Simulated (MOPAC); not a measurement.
## Geometry relaxation, with input and output: C₂H₈GaN (part 1 of 2)

- system: C₂H₈GaN, SMILES CC[NH][GaH2]
- method: PM7, closed shell, dispersion built in (MOPAC 23.2.5)

The geometry comes from this level: GFN2-xTB.

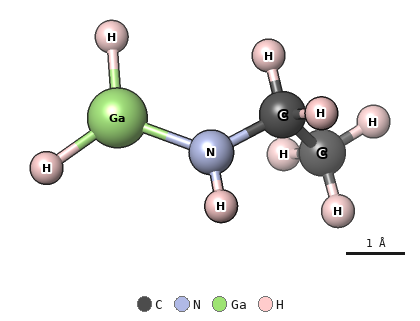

*The input geometry (ball-and-stick view, seen at a tilt). Sticks mark near contacts.*

Bond lengths as drawn: C–C 1.53 Å, C–H 1.09 to 1.10 Å, C–N 1.46 Å, Ga–H 1.55 Å, Ga–N 1.81 Å and H–N 1.02 Å.

Summary:

- outcome: converged
- total energy: −22.044936 hartree
- dispersion energy: −0.000500 hartree
- heat of formation: −8.12 kcal/mol
- basis functions: 24
- largest force: 0.016 eV/Å
- HOMO: −8.51 eV
- LUMO: 1.33 eV
- dipole moment: 0.75 D
- hardware: 1 thread of Arm Neoverse N1, 98 GiB of memory available, shared host
- peak memory: 0.11 GiB

Notes:

MOPAC's energies along a path are heats of formation.

Input file (calc.mop):
```
GNORM=1 EF CYCLES=400 DISP PM7 AUX(PRECISION=6) THREADS=1
optimise of C2H8GaN

C     -0.564800 1     1.516210 1     0.377730 1
C      0.397240 1     0.372360 1     0.693780 1
N      0.721920 1    -0.423700 1    -0.484970 1
Ga    -0.018650 1    -2.034310 1    -0.869530 1
H     -0.111060 1     2.212600 1    -0.324620 1
H     -0.826770 1     2.054860 1     1.284950 1
H     -1.473340 1     1.114560 1    -0.072260 1
H     -0.073020 1    -0.302300 1     1.421860 1
H      1.312050 1     0.776050 1     1.146190 1
H      1.229400 1     0.130960 1    -1.167400 1
H      0.284800 1    -2.703740 1    -2.235890 1
H     -0.877770 1    -2.713550 1     0.230140 1
```

Command:
```bash
mopac calc.mop
```

What the program printed:
```
MOPAC v23.2.5
PM7 CALCULATION RESULTS

 *  PM7        - The PM7 Hamiltonian to be used
 *  EF         - USE EF ROUTINE FOR MINIMUM SEARCH
 *  THREADS=1  - MULTI-THREADING NOT USED
 *  CYCLES=    - DO A MAXIMUM OF 400 STEPS
 *  GNORM      - EXIT WHEN GRADIENT NORM DROPS BELOW 1.000
 *  AUX        - OUTPUT AUXILIARY INFORMATION
 *  DISP       - PRINT DISPERSION AND HYDROGEN BOND ENERGIES
GNORM=1 EF CYCLES=400 DISP PM7 AUX(PRECISION=6) THREADS=1
 optimise of C2H8GaN

   ATOM   CHEMICAL          X               Y               Z
  NUMBER   SYMBOL      (ANGSTROMS)     (ANGSTROMS)     (ANGSTROMS)

     1       C         -0.56480000  *   1.51621000  *   0.37773000  *
     2       C          0.39724000  *   0.37236000  *   0.69378000  *
     3       N          0.72192000  *  -0.42370000  *  -0.48497000  *
     4      Ga         -0.01865000  *  -2.03431000  *  -0.86953000  *
     5       H         -0.11106000  *   2.21260000  *  -0.32462000  *
     6       H         -0.82677000  *   2.05486000  *   1.28495000  *
     7       H         -1.47334000  *   1.11456000  *  -0.07226000  *
     8       H         -0.07302000  *  -0.30230000  *   1.42186000  *
     9       H          1.31205000  *   0.77605000  *   1.14619000  *
    10       H          1.22940000  *   0.13096000  *  -1.16740000  *
    11       H          0.28480000  *  -2.70374000  *  -2.23589000  *
    12       H         -0.87777000  *  -2.71355000  *   0.23014000  *

          CARTESIAN COORDINATES

    NO.       ATOM           X           Y           Z

     1         C         -0.5648      1.5162      0.3777
     2         C          0.3972      0.3724      0.6938
     3         N          0.7219     -0.4237     -0.4850
     4        Ga         -0.0187     -2.0343     -0.8695
     5         H         -0.1111      2.2126     -0.3246
     6         H         -0.8268      2.0549      1.2850
     7         H         -1.4733      1.1146     -0.0723
     8         H         -0.0730     -0.3023      1.4219
     9         H          1.3121      0.7761      1.1462
    10         H          1.2294      0.1310     -1.1674
    11         H          0.2848     -2.7037     -2.2359
    12         H         -0.8778     -2.7136      0.2301

           Empirical Formula: C2 H8 N Ga  =    12 atoms

      MOLECULAR POINT GROUP   :   C1

      RHF CALCULATION, NO. OF DOUBLY OCCUPIED LEVELS = 12

          Geometry optimization using EF

          DIAGONAL MATRIX USED AS START HESSIAN
```

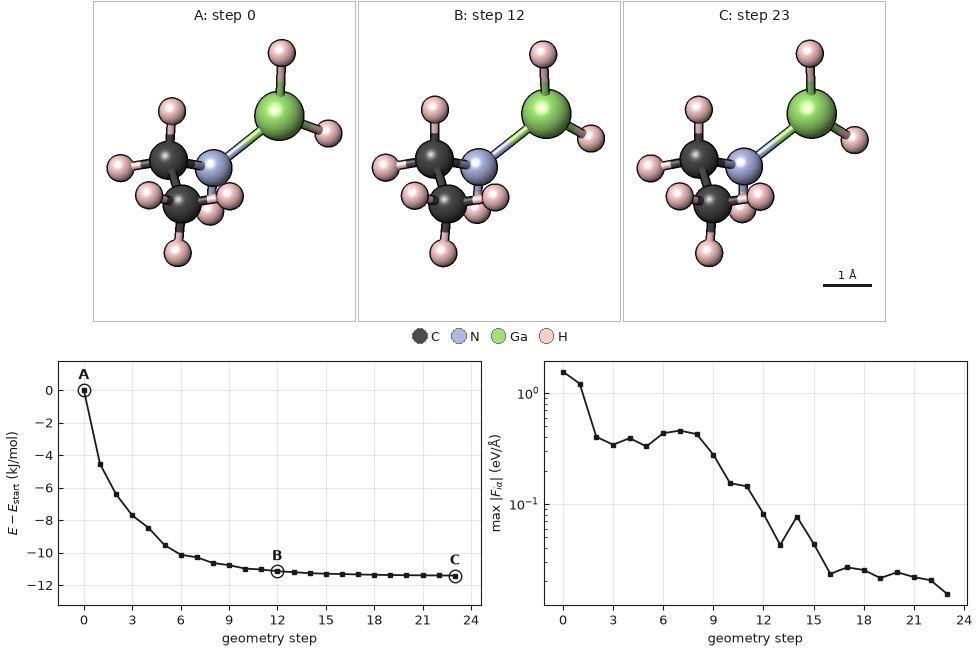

*Frames of the relaxation (ball-and-stick view, seen at an oblique angle) above the curves, on which the letters mark them (steps are counted from 0).*

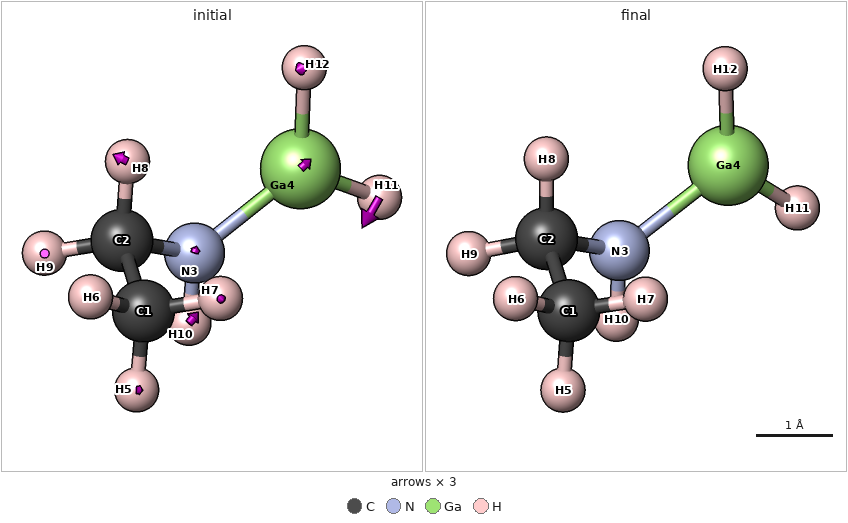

*Before (left) and after (right) the relaxation, at one scale (ball-and-stick view, seen at an oblique angle). The pink arrows give the displacements, magnified 3 times.*

Over 23 geometry steps the energy falls by 11.4 kJ/mol. The largest force component goes from 1.6 to 0.015 eV/Å. H11 moves most after the best rigid fit: 0.16 Å. By element the largest moves are H 0.16 Å, Ga 0.07 Å, N 0.04 Å, C 0.03 Å. Among the contacts that change: N3–Ga4 1.814 → 1.851 Å, Ga4–H11 1.552 → 1.523 Å, C2–H9 1.098 → 1.116 Å, N3–H10 1.015 → 1.000 Å. Among the angles that change: H11–Ga4–H12 122.9° → 135.4°, N3–Ga4–H11 119.3° → 111.0°, N3–Ga4–H12 117.7° → 113.5°. (Atoms are counted from 1 in the order of the input.)

```
 CYCLE:     1 TIME:   0.008 TIME LEFT:  2.00D  GRAD.:    59.551 HEAT: -5.395925
 CYCLE:     2 TIME:   0.000 TIME LEFT:  2.00D  GRAD.:    37.828 HEAT: -6.481337
 CYCLE:     3 TIME:   0.008 TIME LEFT:  2.00D  GRAD.:    23.282 HEAT: -6.928159
 CYCLE:     4 TIME:   0.000 TIME LEFT:  2.00D  GRAD.:    19.697 HEAT: -7.238114
 CYCLE:     5 TIME:   0.008 TIME LEFT:  2.00D  GRAD.:    20.382 HEAT: -7.418745
 CYCLE:     6 TIME:   0.000 TIME LEFT:  2.00D  GRAD.:    16.215 HEAT: -7.673972
 CYCLE:     7 TIME:   0.000 TIME LEFT:  2.00D  GRAD.:    19.920 HEAT: -7.815259
 CYCLE:     8 TIME:   0.008 TIME LEFT:  2.00D  GRAD.:    19.927 HEAT: -7.854347
 CYCLE:     9 TIME:   0.000 TIME LEFT:  2.00D  GRAD.:    16.172 HEAT: -7.936899
 CYCLE:    10 TIME:   0.000 TIME LEFT:  2.00D  GRAD.:    12.496 HEAT: -7.969757
 CYCLE:    11 TIME:   0.008 TIME LEFT:  2.00D  GRAD.:     7.316 HEAT: -8.020108
 CYCLE:    12 TIME:   0.000 TIME LEFT:  2.00D  GRAD.:     7.269 HEAT: -8.033443
 CYCLE:    13 TIME:   0.000 TIME LEFT:  2.00D  GRAD.:     3.381 HEAT: -8.059356
 CYCLE:    14 TIME:   0.000 TIME LEFT:  2.00D  GRAD.:     2.385 HEAT: -8.071976
 CYCLE:    15 TIME:   0.008 TIME LEFT:  2.00D  GRAD.:     3.878 HEAT: -8.087661
 CYCLE:    16 TIME:   0.000 TIME LEFT:  2.00D  GRAD.:     2.466 HEAT: -8.095453
 CYCLE:    17 TIME:   0.000 TIME LEFT:  2.00D  GRAD.:     1.429 HEAT: -8.100420
 CYCLE:    18 TIME:   0.008 TIME LEFT:  2.00D  GRAD.:     1.568 HEAT: -8.106494
 CYCLE:    19 TIME:   0.000 TIME LEFT:  2.00D  GRAD.:     1.650 HEAT: -8.110856
 CYCLE:    20 TIME:   0.000 TIME LEFT:  2.00D  GRAD.:     1.239 HEAT: -8.114883
 CYCLE:    21 TIME:   0.008 TIME LEFT:  2.00D  GRAD.:     1.100 HEAT: -8.117469
 CYCLE:    22 TIME:   0.000 TIME LEFT:  2.00D  GRAD.:     1.164 HEAT: -8.119479
 CYCLE:    23 TIME:   0.000 TIME LEFT:  2.00D  GRAD.:     1.055 HEAT: -8.121268
 CYCLE:    24 TIME:   0.008 TIME LEFT:  2.00D  GRAD.:     0.791 HEAT: -8.122580

     GRADIENT =  0.79062 IS LESS THAN CUTOFF =  1.00000

 -------------------------------------------------------------------------------
 GNORM=1 EF CYCLES=400 DISP PM7 AUX(PRECISION=6) THREADS=1
 optimise of C2H8GaN

     GEOMETRY OPTIMISED USING EIGENVECTOR FOLLOWING (EF).
     SCF FIELD WAS ACHIEVED

                              PM7 CALCULATION

          FINAL HEAT OF FORMATION =         -8.12258 KCAL/MOL =     -33.98488 KJ/MOL

          TOTAL ENERGY            =     -13833.40612 KCAL/MOL = ELECTRONIC ENERGY + CORE-CORE REPULSION
          ENERGY OF ATOMS         =      13825.59726 KCAL/MOL
                              SUM =         -7.80886 KCAL/MOL
          DISPERSION ENERGY       =         -0.31372 KCAL/MOL
                              SUM =         -8.12258 KCAL/MOL = FINAL HEAT OF FORMATION

          TOTAL ENERGY            =       -599.87327 EV
          ELECTRONIC ENERGY       =      -2090.78177 EV
          CORE-CORE REPULSION     =       1490.90850 EV
          COSMO AREA              =        123.54 SQUARE ANGSTROMS
          COSMO VOLUME            =        109.59 CUBIC ANGSTROMS

          GRADIENT NORM           =          0.79062          =       0.22823 PER ATOM
          IONIZATION POTENTIAL    =          8.507739 EV
          HOMO LUMO ENERGIES (EV) =         -8.508  1.335
          NO. OF FILLED LEVELS    =         12
          MOLECULAR WEIGHT        =        115.8269         POINT GROUP:  C1

          MOLECULAR DIMENSIONS (Angstroms)

            Atom       Atom       Distance
            H    11    H     6     5.93850
            H    12    H     5     3.72964
            H     9    H     7     3.09777

          SCF CALCULATIONS        =         27

          WALL-CLOCK TIME         =      0.070 SECONDS
          COMPUTATION TIME        =      0.076 SECONDS

   ATOM   CHEMICAL          X               Y               Z
  NUMBER   SYMBOL      (ANGSTROMS)     (ANGSTROMS)     (ANGSTROMS)

     1       C         -0.57001637  *   1.51945217  *   0.37140347  *
     2       C          0.40174015  *   0.36880775  *   0.70193831  *
     3       N          0.72772591  *  -0.43020284  *  -0.47291100  *
     4      Ga         -0.03471618  *  -2.06714175  *  -0.87789297  *
     5       H         -0.12591042  *   2.21805709  *  -0.34407509  *
     6       H         -0.83619886  *   2.08164472  *   1.27052105  *
     7       H         -1.49473374  *   1.13942672  *  -0.07343442  *
     8       H         -0.03724885  *  -0.27511591  *   1.49477720  *
     9       H          1.34024935  *   0.79192700  *   1.13280199  *
    10       H          1.21633944  *   0.09390706  *  -1.16993960  *
    11       H          0.37308636  *  -2.52989009  *  -2.27026389  *
    12       H         -0.85682666  *  -2.65211142  *   0.26086790  *

                             CARTESIAN COORDINATES

   1    C       -0.570016371     1.519452166     0.371403474
   2    C        0.401740154     0.368807753     0.701938313
   3    N        0.727725914    -0.430202839    -0.472911000
   4   Ga       -0.034716180    -2.067141749    -0.877892972
   5    H       -0.125910415     2.218057085    -0.344075093
   6    H       -0.836198863     2.081644722     1.270521052
   7    H       -1.494733744     1.139426722    -0.073434425
   8    H       -0.037248847    -0.275115910     1.494777201
   9    H        1.340249350     0.791926995     1.132801993
  10    H        1.216339438     0.093907058    -1.169939598
  11    H        0.373086365    -2.529890088    -2.270263891
  12    H       -0.856826665    -2.652111425     0.260867902

           Empirical Formula: C2 H8 N Ga  =    12 atoms

      MOLECULAR POINT GROUP   :   C1

                  EIGENVALUES
 -34.39024 -25.89065 -20.85507 -19.24993 -15.86020 -14.66257 -13.96898 -12.83249
 -12.26630 -11.15865 -11.00913  -8.50774   1.33459   2.77686   3.86003   4.34287
   4.61175   5.61769   5.79319   6.13746   6.21951   6.52224   7.16274   7.63913

              NET ATOMIC CHARGES AND DIPOLE CONTRIBUTIONS

  ATOM NO.   TYPE          CHARGE      No. of ELECS.   s-Pop       p-Pop
    1          C          -0.482606        4.4826     1.06055     3.42206
    2          C          -0.027883        4.0279     1.05574     2.97215
    3          N          -0.785421        5.7854     1.60734     4.17808
    4         Ga           0.289788        2.7102     1.16297     1.54725
    5          H           0.144453        0.8555     0.85555
    6          H           0.142843        0.8572     0.85716
    7          H           0.145623        0.8544     0.85438
    8          H           0.123988        0.8760     0.87601
    9          H           0.117078        0.8829     0.88292
   10          H           0.268009        0.7320     0.73199
   11          H           0.031852        0.9681     0.96815
   12          H           0.032276        0.9677     0.96772
 DIPOLE           X         Y         Z       TOTAL
 POINT-CHG.    -1.011    -1.458    -0.097     1.777
 HYBRID         0.337     1.260    -0.152     1.313
 SUM           -0.674    -0.198    -0.249     0.745

          ATOMIC ORBITAL ELECTRON POPULATIONS

     Atom    s        px        py        pz
    1  C   1.06055   1.13855   1.11603   1.16748
    2  C   1.05574   1.05834   0.97912   0.93469
    3  N   1.60734   1.62484   1.30425   1.24900
    4 Ga   1.16297   0.32731   0.45373   0.76621
    5  H   0.85555
    6  H   0.85716
    7  H   0.85438
    8  H   0.87601
    9  H   0.88292
   10  H   0.73199
   11  H   0.96815
   12  H   0.96772

 *                    *
 * JOB ENDED NORMALLY *
 *                    *

 TOTAL JOB TIME:             0.07 SECONDS

 == MOPAC DONE ==
```

Trajectory as extended XYZ (Å, eV, eV/Å), 24 frames, from step=0 to step=23:
```
12
Properties=species:S:1:pos:R:3:forces:R:3 step=0 energy=-0.23399
C    -0.5648    1.5162    0.3777   -0.0633   0.0364  -0.1155
C     0.3972    0.3724    0.6938   -0.1143  -0.5359  -0.1178
N     0.7219   -0.4237   -0.4850    0.6744   0.9421  -0.4004
Ga   -0.0186   -2.0343   -0.8695   -0.6718  -1.5610  -0.3108
H    -0.1111    2.2126   -0.3246   -0.0370   0.2048  -0.1265
H    -0.8268    2.0549    1.2850   -0.1218   0.1723   0.0988
H    -1.4733    1.1146   -0.0723   -0.2182   0.1280  -0.0769
H    -0.0730   -0.3023    1.4219   -0.0986  -0.1232   0.5927
H     1.3120    0.7761    1.1462    0.3977   0.0818   0.1732
H     1.2294    0.1310   -1.1674   -0.1646  -0.3480   0.1110
H     0.2848   -2.7037   -2.2359    0.0579   0.5339   0.4611
H    -0.8778   -2.7136    0.2301    0.3595   0.4687  -0.2889
12
Properties=species:S:1:pos:R:3:forces:R:3 step=1 energy=-0.28106
C    -0.5653    1.5251    0.3789   -0.0854  -0.1718   0.0126
C     0.3956    0.3650    0.6964   -0.0050   0.1114   0.1914
N     0.7357   -0.3876   -0.4943   -0.4498  -1.2183   0.1179
Ga   -0.0246   -2.0572   -0.8738    0.0130   0.2097   0.1986
H    -0.1113    2.2209   -0.3278   -0.0428   0.1130  -0.0296
H    -0.8291    2.0618    1.2912   -0.0714   0.1083  -0.0205
H    -1.4768    1.1205   -0.0748   -0.0876   0.1809  -0.0084
H    -0.0749   -0.3037    1.4502    0.0675   0.0174   0.0871
H     1.3190    0.7806    1.1572    0.0931  -0.0287   0.0813
H     1.2272    0.1238   -1.1595    0.3352   0.3519  -0.5030
H     0.2870   -2.6857   -2.2140    0.2260   0.1395  -0.3049
H    -0.8711   -2.6980    0.2174    0.0071   0.1866   0.1774
12
Properties=species:S:1:pos:R:3:forces:R:3 step=2 energy=-0.30043
C    -0.5681    1.5247    0.3761    0.1221  -0.0448   0.1252
C     0.3947    0.3676    0.7082    0.0921  -0.2953  -0.4034
N     0.7338   -0.4072   -0.4985    0.0323   0.1816   0.2553
Ga   -0.0235   -2.0570   -0.8740   -0.0439  -0.0256  -0.0017
H    -0.1127    2.2291   -0.3342   -0.0916  -0.0687   0.1111
H    -0.8315    2.0689    1.2929   -0.0372   0.0172  -0.1686
H    -1.4799    1.1292   -0.0784   -0.0887   0.1132  -0.0121
H    -0.0743   -0.3033    1.4770    0.1757   0.1774  -0.2150
H     1.3231    0.7830    1.1700   -0.0495  -0.1133  -0.0938
H     1.2318    0.1331   -1.1972   -0.2577  -0.2070   0.3808
H     0.2920   -2.6718   -2.2245    0.1878   0.1514  -0.2011
H    -0.8677   -2.6842    0.2212   -0.0414   0.1138   0.2233
12
Properties=species:S:1:pos:R:3:forces:R:3 step=3 energy=-0.31387
C    -0.5679    1.5232    0.3799    0.0637  -0.0290  -0.1666
C     0.3954    0.3626    0.6948    0.0120   0.0457   0.3424
N     0.7326   -0.4082   -0.4900    0.1851  -0.0677  -0.2933
Ga   -0.0232   -2.0556   -0.8734   -0.1029  -0.2016  -0.0832
H    -0.1146    2.2287   -0.3311   -0.0793  -0.0542   0.0999
H    -0.8327    2.0703    1.2868   -0.0355   0.0329  -0.0123
H    -1.4819    1.1329   -0.0791   -0.0647   0.1077   0.0158
H    -0.0717   -0.2991    1.4711    0.1383   0.1148  -0.1481
H     1.3229    0.7810    1.1675   -0.0799  -0.1181  -0.1308
H     1.2293    0.1309   -1.1889   -0.2049  -0.2018   0.2769
H     0.2957   -2.6667   -2.2340    0.1393   0.2236  -0.0162
H    -0.8678   -2.6799    0.2304    0.0288   0.1477   0.1154
12
Properties=species:S:1:pos:R:3:forces:R:3 step=4 energy=-0.32171
C    -0.5676    1.5216    0.3767   -0.0029  -0.0632   0.0667
C     0.3960    0.3610    0.7024    0.0199   0.1159  -0.3779
N     0.7339   -0.4095   -0.4964   -0.1704  -0.1923   0.3923
Ga   -0.0235   -2.0561   -0.8733   -0.1466  -0.2968  -0.0902
H    -0.1182    2.2268   -0.3233    0.0287   0.0489  -0.0660
H    -0.8347    2.0722    1.2821   -0.0293   0.0162   0.0067
H    -1.4851    1.1390   -0.0778   -0.0609   0.0442  -0.0162
H    -0.0667   -0.2917    1.4587   -0.0426  -0.1655   0.2058
H     1.3209    0.7764    1.1589    0.0898  -0.0285   0.0033
H     1.2231    0.1240   -1.1695    0.1116   0.0974  -0.2050
H     0.3016   -2.6563   -2.2420    0.0977   0.2363   0.0884
H    -0.8673   -2.6725    0.2436    0.1047   0.1875  -0.0078
```
